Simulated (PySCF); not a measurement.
C4H11OPSi: excited-state calculation

- system: C4H11OPSi
- method: TDA M06-2X/def2-SVPD, vertical, gas phase, core orbitals frozen in the response (PySCF 2.14.0)

The run did not end well. The geometry comes from this level: GFN2-xTB.

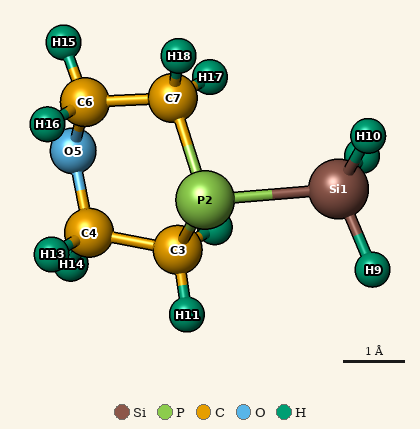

**Figure 1.** The structure (ball-and-stick view, seen at a tilt; atoms are numbered from 1 in the order of the input).

Input file
```
{"job": {"kind": "uv", "xc": "M06-2X", "basis": "def2-SVPD", "nstates": 6, "ntriplets": 0, "tda": true, "scf": {"diis": false, "max_cycle": 86}}, "charge": 0, "multiplicity": 1}
Si     2.605415     0.773275    -0.194936
P      0.774514     0.234224     0.978205
C      0.280563    -1.340241     0.107196
C     -1.211694    -1.584006     0.334812
O     -2.028504    -0.603605    -0.257530
C     -1.880748     0.668388     0.325193
C     -0.496849     1.276930     0.096079
H      2.411163     0.709788    -1.648257
H      3.655938    -0.168667     0.185235
H      2.970598     2.138597     0.176573
H      0.855255    -2.170518     0.522670
H      0.477746    -1.271726    -0.965797
H     -1.413867    -1.635458     1.417197
H     -1.515743    -2.527902    -0.126469
H     -2.649956     1.289306    -0.142693
H     -2.080814     0.609699     1.407519
H     -0.291967     1.318610    -0.976806
H     -0.469811     2.289622     0.503500
```

The first line tells a small driver script what to run in PySCF; the rest is the geometry in Å.

Machine: 1 CPU thread, shared host.

Launch command:
```bash
OMP_NUM_THREADS=1 python <driver script> task.json out
```

The program's output
```
final grid: 138984 points
cycle   1  E = -864.5436942444  dE =  9.434e-01  |g| = 4.971e-01  |ddm| = 5.610e+00
cycle   2  E = -864.5428365793  dE =  8.577e-04  |g| = 5.585e-01  |ddm| = 1.385e+00
cycle   3  E = -864.5139061907  dE =  2.893e-02  |g| = 7.040e-01  |ddm| = 1.302e+00
cycle   4  E = -864.4436637795  dE =  7.024e-02  |g| = 9.198e-01  |ddm| = 1.624e+00
cycle   5  E = -864.3576973833  dE =  8.597e-02  |g| = 1.180e+00  |ddm| = 2.008e+00
cycle   6  E = -864.0895825942  dE =  2.681e-01  |g| = 1.614e+00  |ddm| = 3.145e+00
cycle   7  E = -863.8238277572  dE =  2.658e-01  |g| = 2.084e+00  |ddm| = 3.756e+00
cycle   8  E = -859.8265368112  dE =  3.997e+00  |g| = 3.712e+00  |ddm| = 6.343e+01
cycle   9  E = -825.9783956803  dE =  3.385e+01  |g| = 1.060e+01  |ddm| = 6.513e+01
cycle  10  E = -731.5435529400  dE =  9.443e+01  |g| = 1.308e+01  |ddm| = 7.370e+01
[... 66 cycles left out ...]
cycle  77  E = -302.0842272782  dE =  2.034e+02  |g| = 2.220e+01  |ddm| = 5.451e+02
cycle  78  E = -505.5259531368  dE = -2.034e+02  |g| = 9.343e+00  |ddm| = 5.451e+02
cycle  79  E = -302.0842272782  dE =  2.034e+02  |g| = 2.220e+01  |ddm| = 5.451e+02
cycle  80  E = -505.5259531368  dE = -2.034e+02  |g| = 9.343e+00  |ddm| = 5.451e+02
cycle  81  E = -302.0842272783  dE =  2.034e+02  |g| = 2.220e+01  |ddm| = 5.451e+02
cycle  82  E = -505.5259531368  dE = -2.034e+02  |g| = 9.343e+00  |ddm| = 5.451e+02
cycle  83  E = -302.0842272782  dE =  2.034e+02  |g| = 2.220e+01  |ddm| = 5.451e+02
cycle  84  E = -505.5259531368  dE = -2.034e+02  |g| = 9.343e+00  |ddm| = 5.451e+02
cycle  85  E = -302.0842272782  dE =  2.034e+02  |g| = 2.220e+01  |ddm| = 5.451e+02
cycle  86  E = -505.5259531368  dE = -2.034e+02  |g| = 9.343e+00  |ddm| = 5.451e+02
SCF not converged, last energy = -505.5259531368
```

Outcome

- outcome: not converged
- total energy: −505.525953 hartree
- HOMO: −109.90 eV
- LUMO: −104.77 eV
- dipole moment: 557.22 D
- wall time: 3.1 min
- peak memory: 0.84 GiB

Some settings of this run were drawn to be unusual or wrong. The run did not converge. At least one of its steps failed, so the values that rest on that step are not results.

Hardware used: one thread of Intel Xeon 6975P-C. The machine was shared with other jobs.
